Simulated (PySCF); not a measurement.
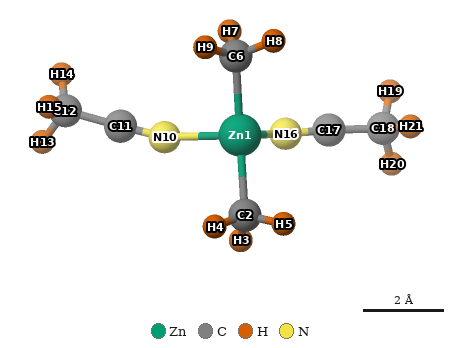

C6H12N2Zn, before the relaxation. The picture is a ball-and-stick view, seen at a tilt.

The start comes from GFN2-xTB. Its atoms were then displaced at random by about 0.03 Å.

Theory: PBE0-D3(BJ)/def2-SVP geometry optimisation, gas phase in PySCF.

```xyz
21

Zn    0.7594   -0.0611    0.7073
C     0.0362   -0.1728    2.6303
H    -1.0923   -0.2296    2.6517
H     0.4357    0.6931    3.2506
H     0.4249   -1.0681    3.1063
C     2.1576    0.1610   -0.7528
H     1.7631    0.1982   -1.7405
H     2.8850   -0.6958   -0.7666
H     2.7966    1.0418   -0.5759
N    -0.6811    1.5973   -0.1007
C    -0.7822    2.6804   -0.4582
C    -0.8464    4.0468   -0.9181
H    -1.9020    4.4945   -0.6486
H    -0.8511    4.0763   -2.0046
H    -0.0630    4.6000   -0.5158
N    -0.6271   -1.4807   -0.2681
C    -0.7376   -2.6120   -0.4846
C    -0.9256   -4.0322   -0.7004
H    -0.8830   -4.2657   -1.7831
H    -1.9226   -4.3682   -0.2917
H    -0.1314   -4.5872   -0.2662
```

> Where does the relaxation end?

The energy falls by 44.1 kJ/mol in 9 geometry steps. The atom that moves furthest after the best rigid fit is H21 (0.25 Å). Largest moves by element: H 0.25 Å, N 0.24 Å, C 0.20 Å, Zn 0.11 Å. Some distances before and after: Zn1–N16 2.211 → 2.390 Å, C12–H13 1.178 → 1.099 Å, Zn1–C2 2.058 → 1.980 Å, C12–H15 1.040 → 1.100 Å. Among the angles between lasting bonds that change: Zn1–N16–C17 140.4° → 151.2°, N10–Zn1–N16 85.2° → 92.2°, H13–C12–H14 102.4° → 109.0°.

The structure at the end:

```xyz
21

Zn    0.8017    0.0163    0.7644
C     0.1180   -0.1020    2.6190
H    -0.9852   -0.1019    2.6386
H     0.4557    0.7405    3.2474
H     0.4520   -1.0258    3.1237
C     2.1829    0.1231   -0.6552
H     1.7254    0.1734   -1.6586
H     2.8566   -0.7520   -0.6501
H     2.8259    1.0146   -0.5466
N    -0.5919    1.7390   -0.1180
C    -0.7565    2.8216   -0.4855
C    -0.9463    4.1834   -0.9469
H    -1.9228    4.5655   -0.6175
H    -0.8995    4.2197   -2.0446
H    -0.1558    4.8289   -0.5375
N    -0.5338   -1.6992   -0.2289
C    -0.7345   -2.8094   -0.4767
C    -0.9746   -4.2069   -0.7807
H    -0.9764   -4.3635   -1.8688
H    -1.9448   -4.5231   -0.3722
H    -0.1828   -4.8262   -0.3349
```

The end point in the same view:

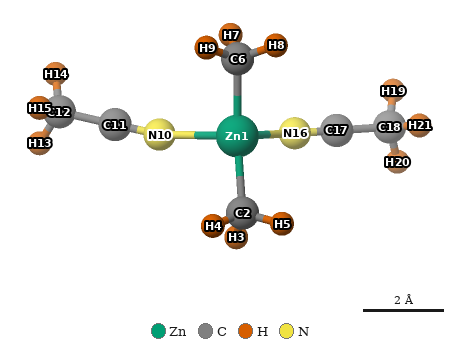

The PBE0-D3(BJ)/def2-SVP geometry optimisation behind this (21 atoms in its input) needed 2.2 min of wall time on 2 threads of Intel Xeon Platinum 8488C, with a peak memory of 1 GiB. The host was shared with other jobs.
